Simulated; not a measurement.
# ZrN/AlN/Zr: conductance against the thickness of the layer, part 3 of 7

How fast does the current through ZrN/AlN/Zr fall with each added layer? The lower electrode is ZrN rock salt(111), the upper one Zr hcp(0001); the barrier is AlN wurtzite(0001) (whole bilayers). In the first transport cell, after relaxation, the nearest pair of electrode and barrier is Zr–N at 2.17 Å, along the normal, at the lower face and Zr–N at 2.87 Å, along the normal, at the upper one. All share a net of side 3.253 Å, which strains the lower electrode by +0.0 %, the upper one by +0.7 % and the barrier by +3.9 %, against typed lattice constants near PBE's. The first steps treat the bulk electrodes alone.

PBE DFT, plane waves, PAW files (the session's first sound run).

So far: Starting point; The strained electrode, 6 atoms, electrode ZrN rock salt(111); The strained electrode, 2 atoms, electrode Zr hcp(0001).

## 4. Relaxing the interfaces

System of this step: ZrN/AlN/Zr. The cell holds 16 atoms: 6 N, 6 Zr and 4 Al. Cell: a = 3.253 Å, b = 3.253 Å, c = 40.461 Å, α = 90.0°, β = 90.0°, γ = 120.0°. Vacuum lies along c.

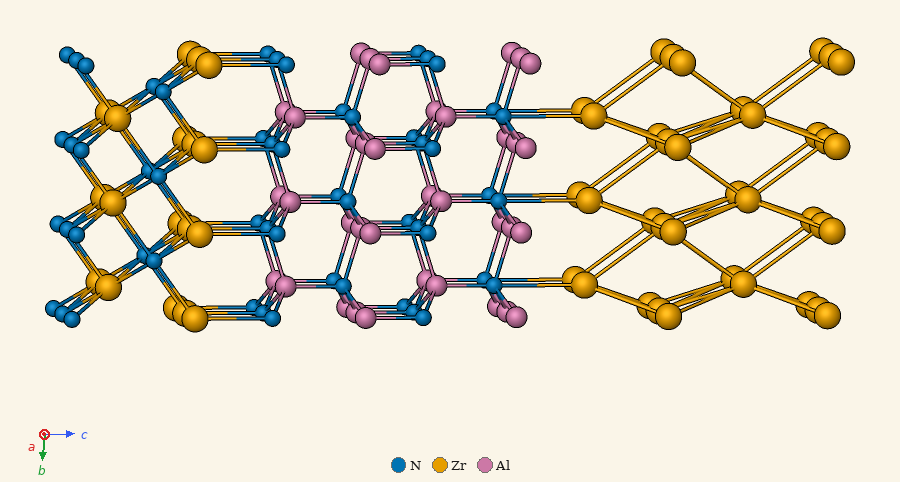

The cell of this step (nitrogen blue, zirconium orange, aluminium pink). Bonds to atoms that aren't drawn are left out. 2×3×1 cells are drawn. Some periodic images of atoms are drawn too.

The starting distances are typed guesses, too rough for a quantity that is exponential in distance. A short slab in vacuum serves: only the barrier and the layers next to it are taken over, and later cells can add or drop layers in the barrier's middle. The dipole correction removes the field that unlike faces would set up across the vacuum.

The input, input.yaml:

```yaml
crystal:
  lattice:
    - [3.253, 0.0, 0.0]
    - [-1.6265, 2.8171806385, 0.0]
    - [0.0, 0.0, 40.4609101275]
  atoms:
    - { symbol: "N", position: [0.0, 0.0, 0.1977217016] }
    - { symbol: Zr, position: [0.33333333, 0.66666667, 0.2305389904] }
    - { symbol: "N", position: [0.66666667, 0.33333333, 0.2633562791] }
    - { symbol: Zr, position: [0.0, 0.0, 0.2961735679] }
    - { symbol: "N", position: [0.0, 0.0, 0.3582087517] }
    - { symbol: Al, position: [0.33333333, 0.66666667, 0.3724463299] }
    - { symbol: "N", position: [0.33333333, 0.66666667, 0.4185374726] }
    - { symbol: Al, position: [0.0, 0.0, 0.4327750507] }
    - { symbol: "N", position: [0.0, 0.0, 0.4788661934] }
    - { symbol: Al, position: [0.33333333, 0.66666667, 0.4931037715] }
    - { symbol: "N", position: [0.33333333, 0.66666667, 0.5391949143] }
    - { symbol: Al, position: [0.0, 0.0, 0.5534324924] }
    - { symbol: Zr, position: [0.33333333, 0.66666667, 0.6115671892] }
    - { symbol: Zr, position: [0.0, 0.0, 0.675137559] }
    - { symbol: Zr, position: [0.33333333, 0.66666667, 0.7387079287] }
    - { symbol: Zr, position: [0.0, 0.0, 0.8022782984] }
kpoints:
  mp_grid: { grid: [8, 8, 1] }
scf:
  occupations: { method: fermi_dirac, width: 0.1 }
  max_iter: 150
hamiltonian:
  xc: pbe
efield:
  axis: 3
  dipole_correction: true
relax:
  f_tol: 0.04
  max_steps: 60
output:
  forces: true
```

Started as:

```
$ dft run input.yaml --threads 4 --pin off --max-ram 12288MiB --backend cpu --events-out ev --progress --plain --runs-dir out
```

Numbers of over 12 decimals in the logs are rounded to 6 here.

The program printed:

```text
[...]
Crystal: 16 atoms, lattice volume = 370.795 Å³
Basis set: ecut = 420 eV, 7383 PW (Γ), exchange–correlation on 48×48×576 points (8 copies of the dense FFT grid, shifted against one another)
Bands: 73, of which v1, the nominal top of the filled ones, is band 57 counted from 1 (56 counted from 0)
Symmetry: 6 space group operations
[...]
k-points: 10 of 64 (time reversal used)
[...]
SCF iter   1: F=—  HF=-29568.476022 eV  |F-HF|=—  |Δ(HF+E_count)|=         —  Δρ=9.84e-3  dr2=3.87e0  ethr=1.77e-3  p=0.190 e·Å  D=9.29e-2 V/Å  ΔV_dip=-3.76 eV  dr2_dipole=1.68e0  V_vac-E_F(+/−)=4.17/7.90 eV  ⟨swp⟩=9.3  Hψ=3617  notcnv=0  defer=2
efield: sawtooth ramp at fractional position 0.9500 (placed from the atoms, in the widest stretch of the axis that holds none; the zero of the levels goes with the place), width 0.1000; the density the first Hamiltonian is built on has a dipole p = 0.190 e·Å; the dipole correction subtracts the counter field D = 9.29e-2 V/Å, which shifts the + side's vacuum level by -3.76 eV against the − side's; the planar-averaged density in the ramp window peaks in size at 1.2e-4 e/Å³
[...]
SCF iter   2: F=—  HF=-29568.373726 eV  |F-HF|=—  |Δ(HF+E_count)|=   1.02e-1  Δρ=6.55e-3  dr2=1.87e0  ethr=1.77e-3  p=0.194 e·Å  D=9.46e-2 V/Å  ΔV_dip=-3.83 eV  dr2_dipole=2.82e0  V_vac-E_F(+/−)=4.07/7.90 eV  ⟨swp⟩=2.0  Hψ=877  notcnv=0  defer=6
[...]
SCF iter   8: F=-29568.358885 eV  HF=-29568.358885 eV  |F-HF|=8.68e-7  |Δ(HF+E_count)|=   3.62e-6  Δρ=1.70e-5  dr2=1.98e-6  ethr=3.51e-8  p=0.195 e·Å  D=9.50e-2 V/Å  ΔV_dip=-3.84 eV  dr2_dipole=9.70e-7  V_vac-E_F(+/−)=4.16/8.01 eV  ⟨swp⟩=4.5  Hψ=2200  notcnv=0
WARN: efield: at this solve's end the planar-averaged density reaches 2.63e-5 e/Å³ inside the ramp window [0.9253, 0.0747] (bound 1e-5 e/Å³); the window's nearer edge stands 4.98 Å from this solve's nearest atom along the axis. Its work functions, free energy, forces, stress, dipole, levels and responses can be off, and this figure does not tell by how much. A short vacuum, a low `basis.ecutwfc` or `basis.ecutrho_ratio` and negative occupations (`scf.occupations.method`) can put density there. See the manual's quickstart, § The vacuum guard
SCF 1 converged in 8 iterations: F = -29568.358885 eV  dr2 = 1.98e-6
[...]
relax step   1: F+E_penalty+E_count = -29568.35888455 eV  Δ(F+E_penalty+E_count) = +0.000e0 eV  max|allowed force component| = 5.419e0 eV/Å  Δτ_max = 0.0000 Å  (8 SCF iters, dr2 threshold 4.00e-5 eV, accepted)
[...]
SCF iter   1: F=—  HF=-29570.284505 eV  |F-HF|=—  |Δ(HF+E_count)|=         —  Δρ=1.87e-2  dr2=4.62e0  ethr=3.10e-3  p=0.195 e·Å  D=9.50e-2 V/Å  ΔV_dip=-3.84 eV  dr2_dipole=3.18e0  V_vac-E_F(+/−)=4.20/8.04 eV  ⟨swp⟩=5.9  Hψ=2222  notcnv=0  defer=4
efield: sawtooth ramp at fractional position 0.9500 (handed on by an earlier solve), width 0.1000; the density the first Hamiltonian is built on has a dipole p = 0.195 e·Å; the dipole correction subtracts the counter field D = 9.50e-2 V/Å, which shifts the + side's vacuum level by -3.84 eV against the − side's; the planar-averaged density in the ramp window peaks in size at 2.3e-5 e/Å³
[...]
SCF iter   2: F=—  HF=-29570.037766 eV  |F-HF|=—  |Δ(HF+E_count)|=   2.47e-1  Δρ=1.10e-2  dr2=7.27e-1  ethr=3.10e-3  p=0.133 e·Å  D=6.51e-2 V/Å  ΔV_dip=-2.63 eV  dr2_dipole=4.71e-3  V_vac-E_F(+/−)=4.12/6.75 eV  ⟨swp⟩=2.6  Hψ=1279  notcnv=0  defer=9
[...]
SCF iter   8: F=-29569.911711 eV  HF=-29569.911715 eV  |F-HF|=4.09e-6  |Δ(HF+E_count)|=   1.70e-5  Δρ=4.81e-5  dr2=1.02e-5  ethr=8.77e-8  p=0.165 e·Å  D=8.07e-2 V/Å  ΔV_dip=-3.27 eV  dr2_dipole=3.64e-7  V_vac-E_F(+/−)=4.16/7.42 eV  ⟨swp⟩=3.8  Hψ=2827  notcnv=0
[...]
SCF 2 converged in 8 iterations: F = -29569.911711 eV  dr2 = 1.02e-5
relax step   2: F+E_penalty+E_count = -29569.91171139 eV  Δ(F+E_penalty+E_count) = -1.553e0 eV  max|allowed force component| = 1.812e0 eV/Å  Δτ_max = 0.1947 Å  (8 SCF iters, dr2 threshold 1.00e-4 eV, accepted)
[...]
SCF iter   8: F=-29570.454283 eV  HF=-29570.454274 eV  |F-HF|=8.53e-6  |Δ(HF+E_count)|=   2.08e-5  Δρ=7.84e-5  dr2=1.85e-5  ethr=8.77e-8  p=0.104 e·Å  D=5.09e-2 V/Å  ΔV_dip=-2.06 eV  dr2_dipole=7.99e-7  V_vac-E_F(+/−)=4.14/6.20 eV  ⟨swp⟩=3.4  Hψ=2959  notcnv=0
[...]
SCF 3 converged in 8 iterations: F = -29570.454283 eV  dr2 = 1.85e-5
relax step   3: F+E_penalty+E_count = -29570.45428261 eV  Δ(F+E_penalty+E_count) = -5.426e-1 eV  max|allowed force component| = 8.187e-1 eV/Å  Δτ_max = 0.1945 Å  (8 SCF iters, dr2 threshold 1.00e-4 eV, accepted)
[...]
relax step   4: F+E_penalty+E_count = -29570.58837998 eV  Δ(F+E_penalty+E_count) = -1.341e-1 eV  max|allowed force component| = 3.144e-1 eV/Å  Δτ_max = 0.1942 Å  (8 SCF iters, dr2 threshold 7.50e-5 eV, accepted)
[...]
relax step   5: F+E_penalty+E_count = -29570.60612713 eV  Δ(F+E_penalty+E_count) = -1.775e-2 eV  max|allowed force component| = 1.320e-1 eV/Å  Δτ_max = 0.0745 Å  (8 SCF iters, dr2 threshold 1.46e-5 eV, accepted)
[...]
relax step   6: F+E_penalty+E_count = -29570.60903830 eV  Δ(F+E_penalty+E_count) = -2.911e-3 eV  max|allowed force component| = 8.700e-2 eV/Å  Δτ_max = 0.0446 Å  (8 SCF iters, dr2 threshold 2.57e-6 eV, accepted)
[...]
relax step   7: F+E_penalty+E_count = -29570.60962326 eV  Δ(F+E_penalty+E_count) = -5.850e-4 eV  max|allowed force component| = 9.386e-2 eV/Å  Δτ_max = 0.0113 Å  (8 SCF iters, accepted)
[...]
relax step   8: F+E_penalty+E_count = -29570.60991919 eV  Δ(F+E_penalty+E_count) = -2.959e-4 eV  max|allowed force component| = 1.892e-2 eV/Å  Δτ_max = 0.0047 Å  (5 SCF iters, dr2 threshold 3.83e-6 eV, accepted)
[...]
SCF iter   4: F=-29570.609923 eV  HF=-29570.609923 eV  |F-HF|=2.28e-8  |Δ(HF+E_count)|=   2.90e-8  Δρ=3.98e-6  dr2=7.27e-8  ethr=8.77e-11  p=0.085 e·Å  D=4.14e-2 V/Å  ΔV_dip=-1.68 eV  dr2_dipole=1.81e-10  V_vac-E_F(+/−)=4.14/5.82 eV  ⟨swp⟩=3.5  Hψ=2929  notcnv=0
SCF 9 converged in 4 iterations: F = -29570.609923 eV  dr2 = 7.27e-8
relax step   9: F+E_penalty+E_count = -29570.60992286 eV  Δ(F+E_penalty+E_count) = -3.670e-6 eV  max|allowed force component| = 1.880e-2 eV/Å  Δτ_max = 0.0000 Å  (4 SCF iters, accepted)
SCF converged after 4 iterations
Free energy (F): -29570.609923 eV
[...]
Internal energy: -29570.356745 eV  (E = F + TS)
E sigma→0 (E₀):  -29570.483334 eV
Entropy (-TS):   -0.253178 eV (-15.824 meV/atom)
Fermi energy:    5.982943 eV
Dipole field:    D = 0.041458 V/Å  (p = 0.084954 e·Å, saw-weighted, corrected)
Work function:   Φ+ = 4.1425 eV   Φ− = 5.8201 eV
Levels:          The Fermi level and band energies are counted from a zero that moves with the ramp; work functions are not
[...]
--- Forces (eV/Å), atoms counted from 1 ---
  atom   1  N      0.00000000    -0.00000000     0.00342746
  atom   2  Zr     0.00000000     0.00000000     0.01879564
  atom   3  N      0.00000000     0.00000000    -0.01700377
  atom   4  Zr     0.00000000     0.00000000    -0.01614008
  atom   5  N      0.00000000    -0.00000000     0.00694367
  atom   6  Al     0.00000000     0.00000000    -0.00129580
  atom   7  N      0.00000000    -0.00000000     0.01716015
  atom   8  Al    -0.00000000    -0.00000000    -0.00996819
  atom   9  N      0.00000000    -0.00000000    -0.00776558
  atom  10  Al     0.00000000     0.00000000     0.00456557
  atom  11  N      0.00000000     0.00000000    -0.00899280
  atom  12  Al     0.00000000    -0.00000000     0.00918965
  atom  13  Zr     0.00000000     0.00000000    -0.00055663
  atom  14  Zr     0.00000000    -0.00000000     0.00332073
  atom  15  Zr     0.00000000     0.00000000    -0.00258457
  atom  16  Zr     0.00000000    -0.00000000     0.00090763
  max |Σ_I F_I| component: 3.09e-6 eV/Å
--- Relaxed structure (9 steps of the walk, 9 accepted, 0 SCFs on fresh bases) ---
  F+E_penalty+E_count = -29570.60992286 eV   max|allowed force component| = 1.880e-2 eV/Å
  atoms:
    - { symbol: N, position: [4.365236501867564e-17, -2.487405508714072e-17, 0.214022] }
    - { symbol: Zr, position: [0.333333, 0.666667, 0.233259] }
    - { symbol: N, position: [0.666667, 0.333333, 0.275071] }
    - { symbol: Zr, position: [4.113827194455913e-17, -2.9902241235373736e-17, 0.303014] }
    - { symbol: N, position: [3.891958019347872e-17, -3.433962473753455e-17, 0.356701] }
    - { symbol: Al, position: [0.333333, 0.666667, 0.368556] }
    - { symbol: N, position: [0.333333, 0.666667, 0.416065] }
    - { symbol: Al, position: [3.82862543221421e-17, -3.560627648020778e-17, 0.428884] }
    - { symbol: N, position: [3.868261633920851e-17, -3.481355244607496e-17, 0.476466] }
    - { symbol: Al, position: [0.333333, 0.666667, 0.489417] }
    - { symbol: N, position: [0.333333, 0.666667, 0.536941] }
    - { symbol: Al, position: [3.849937585262701e-17, -3.5180033419237974e-17, 0.550343] }
    - { symbol: Zr, position: [0.333333, 0.666667, 0.607987] }
    - { symbol: Zr, position: [3.8356341287495436e-17, -3.5466102549501113e-17, 0.671510] }
    - { symbol: Zr, position: [0.333333, 0.666667, 0.736887] }
    - { symbol: Zr, position: [3.7897239047688306e-17, -3.638430702911538e-17, 0.796923] }
```

It took 37 s on 4 threads of Intel Xeon Platinum 8375C at 2.90GHz (Ice Lake), shared host; peak memory 1 GiB.

The steps of the relaxation:

```
step  energy less that of the first step (eV)  largest force component (eV/Å)
   1                                   0.0000                          5.4188
   2                                  -1.5528                          1.8120
   3                                  -2.0954                          0.8187
   4                                  -2.2295                          0.3144
   5                                  -2.2472                          0.1320
   6                                  -2.2502                          0.0870
   7                                  -2.2507                          0.0939
   8                                  -2.2510                          0.0189
   9                                  -2.2510                          0.0188
```

Forces are held to the 6 operations that the run works with; a distortion that breaks them can't arise in this run.

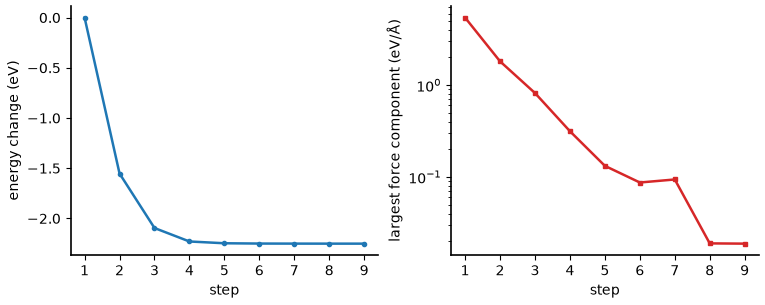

Energy and largest force along the relaxation.

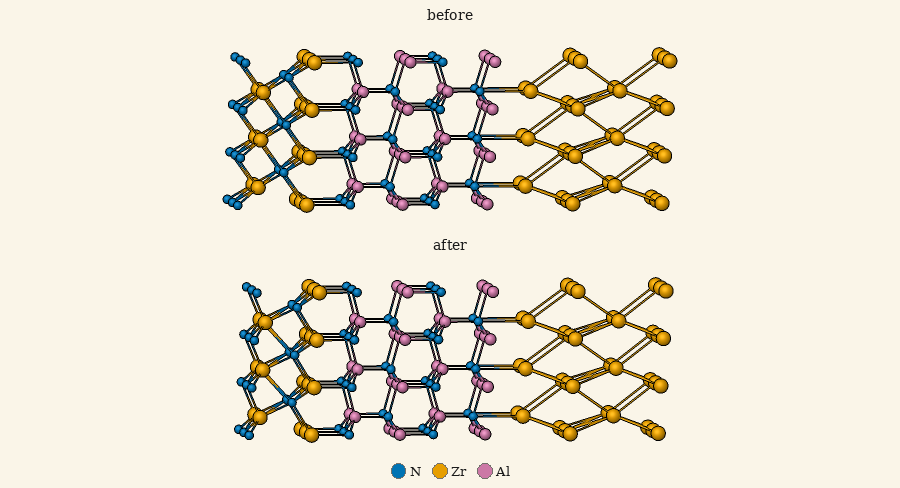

Before and after, at one scale. Bonds to atoms that aren't drawn are left out.

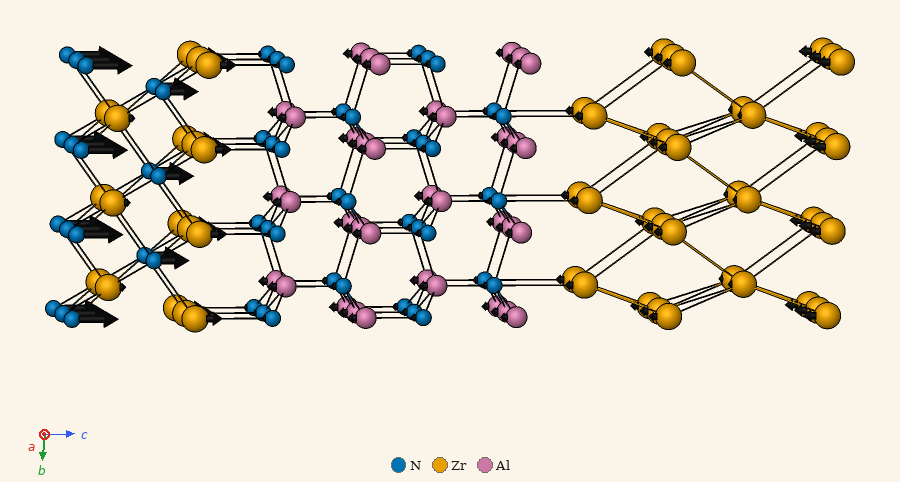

Displacements in the relaxation, exaggerated; the longest in the cell stands for 0.66 Å. Bonds to atoms that aren't drawn are left out. 2×3×1 cells are drawn. Some periodic images of atoms are drawn too.

The atoms that moved most (Å):

```
atom     dx     dy      dz  length
  N1  0.000  0.000   0.660   0.660
  N3  0.000  0.000   0.474   0.474
 Zr4  0.000  0.000   0.277   0.277
Zr16  0.000  0.000  -0.217   0.217
 Al8  0.000  0.000  -0.157   0.157
 Al6  0.000  0.000  -0.157   0.157
Al10  0.000  0.000  -0.149   0.149
Zr14  0.000  0.000  -0.147   0.147
```

Final coordinates:

```cif
data_structure
_symmetry_space_group_name_H-M 'P 1'
_symmetry_Int_Tables_number 1
_cell_length_a 3.2530
_cell_length_b 3.2530
_cell_length_c 40.4609
_cell_angle_alpha 90.000
_cell_angle_beta 90.000
_cell_angle_gamma 120.000
_cell_volume 370.80
loop_
_atom_site_label
_atom_site_type_symbol
_atom_site_fract_x
_atom_site_fract_y
_atom_site_fract_z
_atom_site_occupancy
N1 N 0.00000 0.00000 0.21402 1
Zr2 Zr 0.33333 0.66667 0.23326 1
N3 N 0.66667 0.33333 0.27507 1
Zr4 Zr 0.00000 0.00000 0.30301 1
N5 N 0.00000 0.00000 0.35670 1
Al6 Al 0.33333 0.66667 0.36856 1
N7 N 0.33333 0.66667 0.41607 1
Al8 Al 0.00000 0.00000 0.42888 1
N9 N 0.00000 0.00000 0.47647 1
Al10 Al 0.33333 0.66667 0.48942 1
N11 N 0.33333 0.66667 0.53694 1
Al12 Al 0.00000 0.00000 0.55034 1
Zr13 Zr 0.33333 0.66667 0.60799 1
Zr14 Zr 0.00000 0.00000 0.67151 1
Zr15 Zr 0.33333 0.66667 0.73689 1
Zr16 Zr 0.00000 0.00000 0.79692 1
```

This step gave:

* free energy: -29570.6099 eV
* Fermi energy: 5.983 eV

The largest force component on a free atom ends at 0.019 eV/Å. At one or more of this run's solves the program warned of density in the dipole ramp over its bound, where dipole, forces and levels can be off.

(Continued in part 4 of 7.)

[Logs are printed without paths, hosts, clocks, repeated set-up lines and the standing remarks that a program may print on its own settings, such as how far it seeks lower states.]

[Hosts, paths, dates, database ids (printed as entryN), source tags and the programs' standing remarks are cut or masked in the printed files.]
